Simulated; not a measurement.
# Lattice dynamics of SrCl (built on the sites of a database entry of CaCl)

How does SrCl (built on the sites of a database entry of CaCl) vibrate, and is this structure a minimum?

Program: an electronic-structure code. Level of theory: DFT PBEsol, scalar-relativistic, plane waves, PAW. Results are calculated unless marked as measured.

The structure was built from a prototype and need not be the compound's stable phase.

## 1. Starting point

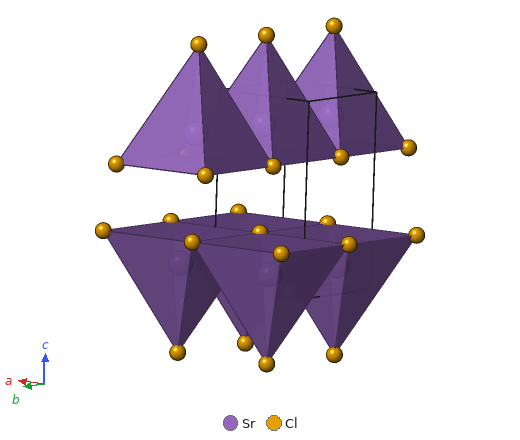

The cell as given, from a free direction (strontium purple, chlorine orange). 1×2×1 cells are drawn. Some periodic images of atoms are drawn too.

## 2. Rough relaxation

A rough relaxation comes first, because large forces or stress need no tight tolerances yet.

The input, input.yaml:

```yaml
crystal:
  lattice:
    - [4.13128, 0.0, 0.0]
    - [0.0, 4.13128, 0.0]
    - [0.0, 0.0, 7.36034]
  atoms:
    - { symbol: Sr, position: [0.0, 0.5, 0.146] }
    - { symbol: Sr, position: [0.5, 0.0, 0.854] }
    - { symbol: Cl, position: [0.0, 0.5, 0.695] }
    - { symbol: Cl, position: [0.5, 0.0, 0.305] }
kpoints:
  mp_grid: { grid: [6, 6, 4] }
hamiltonian:
  xc: pbesol
scf:
  occupations: { method: gaussian, width: 0.1 }
output:
  forces: true
  stress: true
  eigenvalues: true
relax:
  adjacent_minimum: "off"
  f_tol: 0.05
  max_steps: 80
  cell: { stress_tol: 0.5 }
```

Command:

```
dft run input.yaml --threads 8 --pin off --max-ram 14336MiB --backend cpu --events-out ev --progress --plain --runs-dir out
```

Numbers of over 12 decimals in the logs are rounded to 6 here.

The log of the run:

```text
The last accepted step is kept in <dir> (removed where the run ends without a failure and the disk answers)
Engine: dft, aarch64-unknown-linux-gnu
Pseudopotentials: kind: paw
Pseudopotential: Sr, paw, valence charge 10, recommended cutoff 420 eV (normal), Sr.paw
Pseudopotential: Cl, paw, valence charge 7, recommended cutoff 420 eV (normal), Cl.paw
Functional definition: PBEsol
  exchange = pbesol_x
[...]
F+E_penalty+E_count = -9113.13060846 eV   max|allowed force component| = 2.716e-2 eV/Å   (the final SCF, on the basis selected at the relaxed cell)
  cell:  # Å, volume = 122.5828 Å³
    - [3.998475, 0, 0.0]
    - [0, 3.998475, 0.0]
    - [0.0, 0.0, 7.667269]
  atoms:
    - { symbol: Sr, position: [0, 0.500000, 0.223692] }
    - { symbol: Sr, position: [0.500000, 0, 0.776308] }
    - { symbol: Cl, position: [0, 0.500000, 0.627016] }
    - { symbol: Cl, position: [0.500000, 0, 0.372984] }
[key lines of the parts left out:]
SCF converged after 4 iterations
Free energy (F): -9113.130608 eV
Fermi energy:    7.707865 eV
P = ⅓ Tr σ = 0.0075 GPa (0.075 kbar)
```

Run time: 5.8 s. Hardware: 8 threads of Arm Neoverse V2, shared host; peak memory 0.49 GiB; 40 s of CPU time.

The steps of the relaxation:

```
step  energy less that of the first step (eV)  largest force component (eV/Å)  pressure (GPa)  volume (Å³)
   1                                   0.0000                          1.2110            0.73       125.62
   2                                  -0.4149                          0.9167            0.27       127.11
   3                                  -0.8013                          0.6308           -0.22       127.19
   4                                  -1.1549                          0.5731           -0.50       125.94
   5                                  -1.3000                          0.2120            0.02       123.96
   6                                  -1.3262                          0.0659            0.13       122.45
   7                                  -1.3290                          0.0271            0.01       122.58
  8*                                  -1.3290                          0.0272            0.01       122.58
```

Relaxation steps marked * repeat the geometry before them on a plane-wave basis chosen anew for their cell, so energy and pressure can jump there.

The run keeps the 16 symmetry operations that it works with, so distortions that break them were not tested.

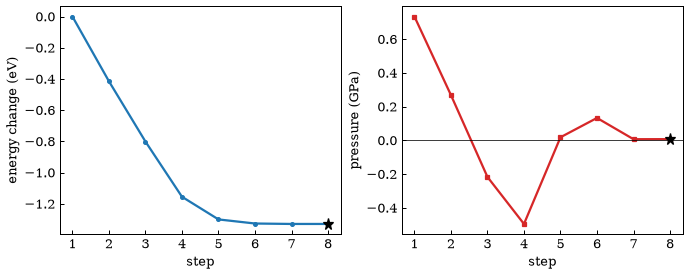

Energy and pressure along the relaxation. Stars mark steps on a basis chosen anew.

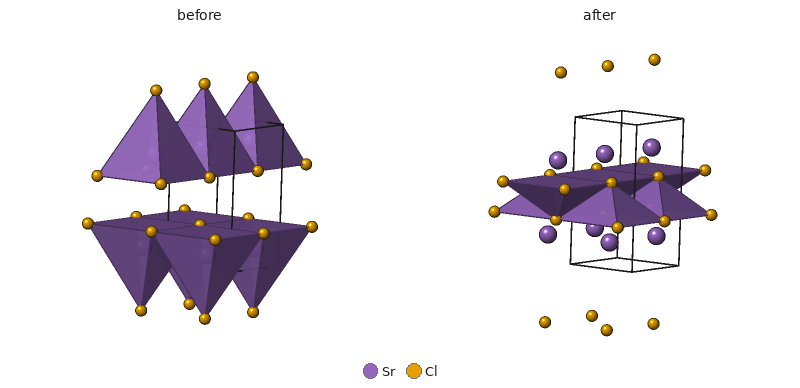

The structure before and after the relaxation, drawn at the same scale. Bonds to atoms that aren't drawn are left out.

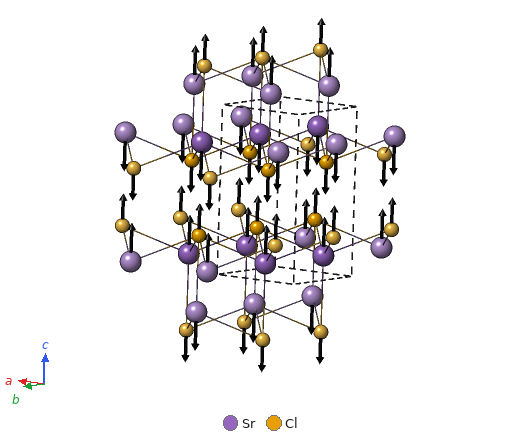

Displacements in the relaxation, exaggerated, measured against the changing cell; the longest in the cell stands for 0.60 Å. 1×2×1 cells are drawn. Some periodic images of atoms are drawn too.

| conventional cell, symmetrised | before | after | change |
| --- | --- | --- | --- |
| a (Å) | 4.131 | 3.998 | -3.2 % |
| b (Å) | 4.131 | 3.998 | -3.2 % |
| c (Å) | 7.360 | 7.667 | +4.2 % |
| volume (Å³/atom) | 31.41 | 30.65 | -2.4 % |

The atoms that moved most (Å, as changes of fractional coordinates times the final cell):

```csv
atom,dx,dy,dz,length
Sr2,0.000,0.000,-0.596,0.596
Sr1,0.000,0.000,0.596,0.596
Cl4,0.000,0.000,0.521,0.521
Cl3,0.000,0.000,-0.521,0.521
```

The relaxed structure:

```xyz
4
Lattice="3.9985 0.0000 0.0000 0.0000 3.9985 0.0000 0.0000 0.0000 7.6673" Properties=species:S:1:pos:R:3 pbc="T T T"
Sr    0.0000    1.9992    1.7151
Sr    1.9992    0.0000    5.9522
Cl    0.0000    1.9992    4.8075
Cl    1.9992    0.0000    2.8598
```

Numbers from this step:

| Quantity | Value |
| --- | --- |
| pressure | 0.007478 GPa |
| volume per atom | 30.65 Å³ |
| gap on the k-mesh | 0 eV |

In this step the volume went from 31.41 to 30.65 Å³/atom.

## 3. Bringing the structure to rest

The cell and atoms are relaxed, since residual forces and stress would shift the frequencies.

The input, input.yaml:

```yaml
crystal:
  lattice:
    - [3.9984749823, 0.0, 0.0]
    - [0.0, 3.9984749823, 0.0]
    - [0.0, 0.0, 7.6672694566]
  atoms:
    - { symbol: Sr, position: [0.0, 0.5, 0.2236924353] }
    - { symbol: Sr, position: [0.5, 0.0, 0.7763075647] }
    - { symbol: Cl, position: [0.0, 0.5, 0.6270159338] }
    - { symbol: Cl, position: [0.5, 0.0, 0.3729840662] }
kpoints:
  mp_grid: { grid: [10, 10, 6] }
hamiltonian:
  xc: pbesol
scf:
  occupations: { method: gaussian, width: 0.1 }
output:
  forces: true
  stress: true
  eigenvalues: true
  write_density: true
  write_potential: true
  elf: true
  volumetric_format: npy
relax:
  adjacent_minimum: "off"
  f_tol: 0.005
  max_steps: 80
  cell: { stress_tol: 0.05 }
```

The log of the run:

```text
[...]
Crystal: 4 atoms, lattice volume = 122.583 Å³
Basis set: ecut = 420 eV, 2417 PW (Γ), exchange–correlation on 54×54×108 points (8 copies of the dense FFT grid, shifted against one another)
Bands: 21, of which v1, the nominal top of the filled ones, is band 17 counted from 1 (16 counted from 0)
Symmetry: 16 space group operations
[...]
k-points: 84 of 600
[...]
SCF iter   1: F=—  HF=-9113.148179 eV  |F-HF|=—  |Δ(HF+E_count)|=         —  Δρ=4.52e-3  dr2=8.61e-2  ethr=1.77e-3  ⟨swp⟩=10.2  Hψ=11638  notcnv=0
[...]
SCF iter   8: F=-9113.127206 eV  HF=-9113.127206 eV  |F-HF|=3.32e-9  |Δ(HF+E_count)|=   1.81e-8  Δρ=2.53e-6  dr2=7.78e-9  ethr=2.94e-10  ⟨swp⟩=14.1  Hψ=16143  notcnv=0
SCF 1 converged in 8 iterations: F = -9113.127206 eV  dr2 = 7.78e-9
[...]
relax step   1: F+E_penalty+E_count = -9113.12720633 eV  Δ(F+E_penalty+E_count) = +0.000e0 eV  max|allowed force component| = 5.091e-2 eV/Å  Δτ_max = 0.0000 Å  P = -0.014 GPa  Ω = 122.583 Å³  (8 SCF iters, dr2 threshold 1.00e-7 eV, accepted)
Crystal: 4 atoms, lattice volume = 123.155 Å³
[...]
SCF iter   7: F=-9113.127323 eV  HF=-9113.127323 eV  |F-HF|=1.46e-9  |Δ(HF+E_count)|=   1.08e-7  Δρ=3.25e-6  dr2=2.24e-8  ethr=4.77e-10  ⟨swp⟩=12.5  Hψ=15772  notcnv=0
SCF 2 converged in 7 iterations: F = -9113.127323 eV  dr2 = 2.24e-8
relax step   2: F+E_penalty+E_count = -9113.12732338 eV  Δ(F+E_penalty+E_count) = -1.170e-4 eV  max|allowed force component| = 4.358e-2 eV/Å  Δτ_max = 0.0188 Å  P = -0.083 GPa  Ω = 123.155 Å³  energy of the carried Pulay correction = -8.625e-6 eV  (7 SCF iters, dr2 threshold 1.62e-7 eV, accepted)
Crystal: 4 atoms, lattice volume = 122.641 Å³
[...]
SCF iter   6: F=-9113.128010 eV  HF=-9113.128010 eV  |F-HF|=2.23e-8  |Δ(HF+E_count)|=   3.17e-7  Δρ=6.92e-6  dr2=1.02e-7  ethr=3.49e-10  ⟨swp⟩=10.2  Hψ=16124  notcnv=0
SCF 3 converged in 6 iterations: F = -9113.128010 eV  dr2 = 1.02e-7
relax step   3: F+E_penalty+E_count = -9113.12801023 eV  Δ(F+E_penalty+E_count) = -6.869e-4 eV  max|allowed force component| = 1.647e-3 eV/Å  Δτ_max = 0.0119 Å  P = -0.001 GPa  Ω = 122.641 Å³  energy of the carried Pulay correction = -8.816e-7 eV  (6 SCF iters, dr2 threshold 1.19e-7 eV, accepted)
[...]
SCF iter   7: F=-9113.128011 eV  HF=-9113.128011 eV  |F-HF|=1.82e-12  |Δ(HF+E_count)|=  1.27e-11  Δρ=3.48e-8  dr2=2.52e-12  ethr=1.00e-12  ⟨swp⟩=8.5  Hψ=10490  notcnv=0
SCF 4 converged in 7 iterations: F = -9113.128011 eV  dr2 = 2.52e-12
relax step   4: F+E_penalty+E_count = -9113.12801107 eV  Δ(F+E_penalty+E_count) = -8.382e-7 eV  max|allowed force component| = 1.574e-3 eV/Å  Δτ_max = 0.0000 Å  P = -0.000 GPa  Ω = 122.641 Å³  stress off target by 4.01e-2 GPa  SCF on the basis re-selected at this cell (its energy is not comparable with the rows above)  (7 SCF iters)
basis re-selected at this cell: Δ(F+E_penalty+E_count) = -8.382e-7 eV, ΔP = +0.000 GPa vs the last step (what re-selecting the basis moved, of the pressure what is left beyond the Pulay correction that the steps carried, after the strain that the cell walked since its last selection, with what the two solves' SCF thresholds leave and, on support functions, any second-order correction that the steps lacked; it is no m [...]
SCF converged after 7 iterations
Free energy (F): -9113.128011 eV
[...]
Internal energy: -9113.118502 eV  (E = F + TS)
E sigma→0 (E₀):  -9113.123256 eV
Entropy (-TS):   -0.009509 eV (-2.377 meV/atom)
Fermi energy:    7.732111 eV
[...]
--- Forces (eV/Å), atoms counted from 1 ---
  atom   1  Sr     0.00000000     0.00000000    -0.00157376
  atom   2  Sr     0.00000000     0.00000000     0.00157376
  atom   3  Cl     0.00000000     0.00000000    -0.00018186
  atom   4  Cl     0.00000000     0.00000000     0.00018186
  max |Σ_I F_I| component: 2.17e-19 eV/Å
--- Stress (GPa, compression-positive) ---
       -0.020726       0.000000       0.000000
        0.000000      -0.020726       0.000000
        0.000000       0.000000       0.040120
  P = ⅓ Tr σ = -0.0004 GPa (-0.004 kbar)
--- Band table (eV; the first three rows and the last of 84) ---
  k-point 0: bands = [... 13 lower, 2.0449, 2.6560, 2.6560, 5.7531, 7.4250, 8.2593, 9.0423, 10.2181]
  k-point 1: bands = [... 13 lower, 1.9884, 2.6568, 2.6568, 5.9206, 7.4677, 8.1865, 8.9431, 10.1654]
  k-point 2: bands = [... 13 lower, 1.8809, 2.6583, 2.6583, 6.3025, 7.5888, 8.0078, 8.6177, 10.2908]
  k-point 83: bands = [... 13 lower, 1.7017, 2.1900, 2.1900, 8.4344, 8.4344, 9.8191, 9.8191, 11.1023]
--- Relaxed structure (3 steps of the walk, 3 accepted, 1 SCFs on fresh bases) ---
[...]
cell:  # Å, volume = 122.6412 Å³
    - [4.001119, 0, 0.0]
    - [0, 4.001119, 0.0]
    - [0.0, 0.0, 7.660788]
  atoms:
    - { symbol: Sr, position: [0, 0.5, 0.224594] }
    - { symbol: Sr, position: [0.5, 0, 0.775406] }
    - { symbol: Cl, position: [0, 0.5, 0.628642] }
    - { symbol: Cl, position: [0.5, 0, 0.371358] }
```

The job ended after 7.6 s (8 threads; peak memory 0.58 GiB; 57 s of CPU time).

Relaxation path:

```
step  energy less that of the first step (eV)  largest force component (eV/Å)  pressure (GPa)  volume (Å³)
   1                                   0.0000                          0.0509           -0.01       122.58
   2                                  -0.0001                          0.0436           -0.08       123.16
   3                                  -0.0008                          0.0016            0.00       122.64
  4*                                  -0.0008                          0.0016            0.00       122.64
```

Relaxation steps marked * repeat the geometry before them on a plane-wave basis chosen anew for their cell, so energy and pressure can jump there.

Forces are held to the 16 operations that the run works with; a distortion that breaks them can't arise in this run.

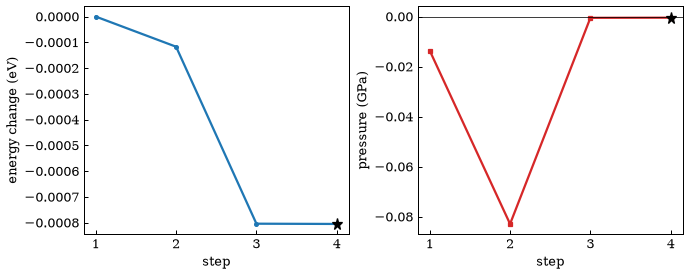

Energy and pressure along the relaxation. Stars mark steps on a basis chosen anew.

| conventional cell, symmetrised | before | after | change |
| --- | --- | --- | --- |
| a (Å) | 3.998 | 4.001 | +0.1 % |
| b (Å) | 3.998 | 4.001 | +0.1 % |
| c (Å) | 7.667 | 7.661 | -0.1 % |
| volume (Å³/atom) | 30.65 | 30.66 | +0.0 % |

The atoms that moved most (Å, as changes of fractional coordinates times the final cell):

| atom | dx | dy | dz | length |
| --- | --- | --- | --- | --- |
| Cl4 | 0.000 | 0.000 | -0.012 | 0.012 |
| Cl3 | 0.000 | 0.000 | 0.012 | 0.012 |
| Sr1 | 0.000 | 0.000 | 0.007 | 0.007 |
| Sr2 | 0.000 | 0.000 | -0.007 | 0.007 |

Final coordinates:

```xyz
4
Lattice="4.0011 0.0000 0.0000 0.0000 4.0011 0.0000 0.0000 0.0000 7.6608" Properties=species:S:1:pos:R:3 pbc="T T T"
Sr    0.0000    2.0006    1.7206
Sr    2.0006    0.0000    5.9402
Cl    0.0000    2.0006    4.8159
Cl    2.0006    0.0000    2.8449
```

This step gave:

```yaml
pressure: -4.44e-4 GPa
volume_per_atom: 30.66 Å³
```

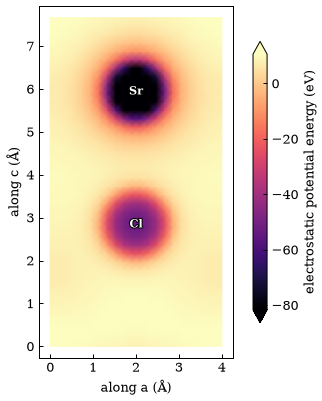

Electrostatic potential energy in the ac plane at fractional y = 0.000, with atoms of Sr and Cl within 0.2 Å of it. With pseudopotentials it is smooth inside the atoms' cores, unlike the true potential.

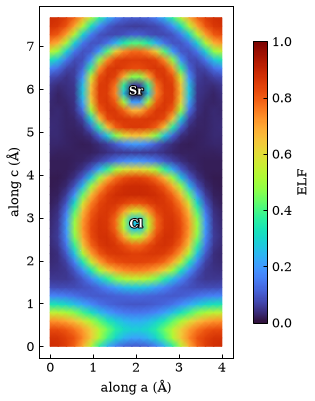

ELF in the ac plane at fractional y = 0.000, with atoms of Sr and Cl within 0.2 Å of it. It is the smooth field of the valence electrons, not physical close to the nuclei.

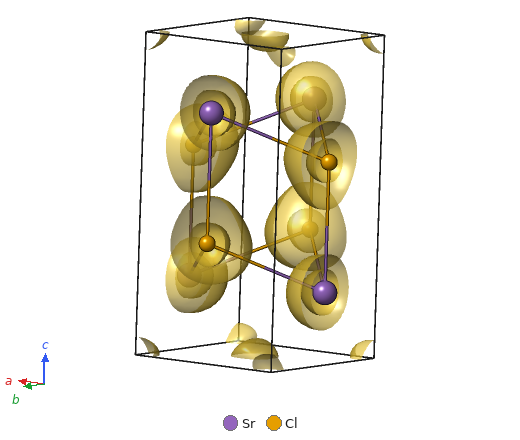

Surface of ELF = 0.81.

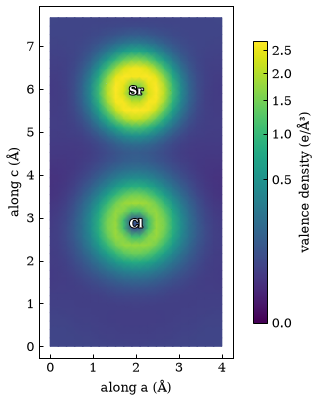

Valence density in the ac plane at fractional y = 0.000, with atoms of Sr and Cl within 0.2 Å of it. It is the smooth field of the valence electrons, not physical close to the nuclei. The colour scale is stretched toward low values.

In this step the volume went from 30.65 to 30.66 Å³/atom.

## 4. Relaxing to small forces for the phonons

Phonons need a cell at rest on their own settings, so the relaxation is repeated with tight tolerances on forces and stress on the k mesh and occupations of the first response run.

The input, input.yaml:

```yaml
crystal:
  lattice:
    - [4.0011186014, 0.0, 0.0]
    - [0.0, 4.0011186014, 0.0]
    - [0.0, 0.0, 7.6607878123]
  atoms:
    - { symbol: Sr, position: [0.0, 0.5, 0.2245944036] }
    - { symbol: Sr, position: [0.5, 0.0, 0.7754055964] }
    - { symbol: Cl, position: [0.0, 0.5, 0.6286415358] }
    - { symbol: Cl, position: [0.5, 0.0, 0.3713584642] }
kpoints:
  mp_grid: { grid: [10, 10, 6] }
hamiltonian:
  xc: pbesol
scf:
  occupations: { method: methfessel_paxton, width: 0.15 }
output:
  forces: true
  stress: true
  eigenvalues: true
relax:
  adjacent_minimum: "off"
  f_tol: 0.001
  max_steps: 60
  cell: { stress_tol: 0.01 }
```

The log of the run:

```text
[...]
Crystal: 4 atoms, lattice volume = 122.641 Å³
Basis set: ecut = 420 eV, 2417 PW (Γ), exchange–correlation on 54×54×108 points (8 copies of the dense FFT grid, shifted against one another)
Bands: 21, of which v1, the nominal top of the filled ones, is band 17 counted from 1 (16 counted from 0)
Symmetry: 16 space group operations
[...]
k-points: 84 of 600
[...]
--- Relaxed structure (5 steps of the walk, 4 accepted, 1 SCFs on fresh bases) ---
[...]
cell:  # Å, volume = 122.6110 Å³
    - [3.997816, 0, 0]
    - [0.0, 3.997816, 0]
    - [0, 0, 7.671564]
  atoms:
    - { symbol: Sr, position: [0, 0.500000, 0.224435] }
    - { symbol: Sr, position: [0.500000, 0, 0.775565] }
    - { symbol: Cl, position: [0, 0.500000, 0.628564] }
    - { symbol: Cl, position: [0.500000, 0.0, 0.371436] }
[key lines of the parts left out:]
SCF converged after 6 iterations
Free energy (F): -9113.123367 eV
Fermi energy:    7.734031 eV
P = ⅓ Tr σ = 0.0017 GPa (0.017 kbar)
```

Run time: 10 s. Hardware: 8 threads; peak memory 0.58 GiB.

Step by step:

```csv
step,energy less that of the first step (eV),largest force component (eV/Å),pressure (GPa),volume (Å³)
1,0.0000,0.0030,0.00,122.64
2,0.0000,0.0046,-0.01,122.68
3,0.0003,0.0353,0.00,122.50
4,0.0000,0.0046,0.00,122.62
5,0.0000,0.0003,0.00,122.61
6*,0.0000,0.0003,0.00,122.61
```

Relaxation steps marked * repeat the geometry before them on a plane-wave basis chosen anew for their cell, so energy and pressure can jump there. Relaxation step 3 was tried and not accepted.

Forces are held to the 16 operations that the run works with; a distortion that breaks them can't arise in this run.

```csv
"conventional cell, symmetrised",before,after,change
a (Å),4.001,3.998,-0.1 %
b (Å),4.001,3.998,-0.1 %
c (Å),7.661,7.672,+0.1 %
volume (Å³/atom),30.66,30.65,-0.0 %
```

The relaxed structure:

```cif
data_structure
_symmetry_space_group_name_H-M 'P 1'
_symmetry_Int_Tables_number 1
_cell_length_a 3.9978
_cell_length_b 3.9978
_cell_length_c 7.6716
_cell_angle_alpha 90.000
_cell_angle_beta 90.000
_cell_angle_gamma 90.000
_cell_volume 122.61
loop_
_atom_site_label
_atom_site_type_symbol
_atom_site_fract_x
_atom_site_fract_y
_atom_site_fract_z
_atom_site_occupancy
Sr1 Sr 0.00000 0.50000 0.22443 1
Sr2 Sr 0.50000 0.00000 0.77557 1
Cl3 Cl 0.00000 0.50000 0.62856 1
Cl4 Cl 0.50000 0.00000 0.37144 1
```

This step gave:

```yaml
pressure: 0.001651 GPa
volume_per_atom: 30.65 Å³
```

The largest force component left is 0.26 meV/Å and the pressure is 0.002 GPa, within the tolerances set. The cell now holds 30.65 Å³/atom.

(Part 1 of 2 ends here.)

[Logs are printed without paths, hosts, clocks, repeated set-up lines and the standing remarks that a program may print on its own settings, such as how far it seeks lower states.]

[Hosts, paths, dates, database ids (printed as entryN), source tags and the programs' standing remarks are cut or masked in the printed files.]
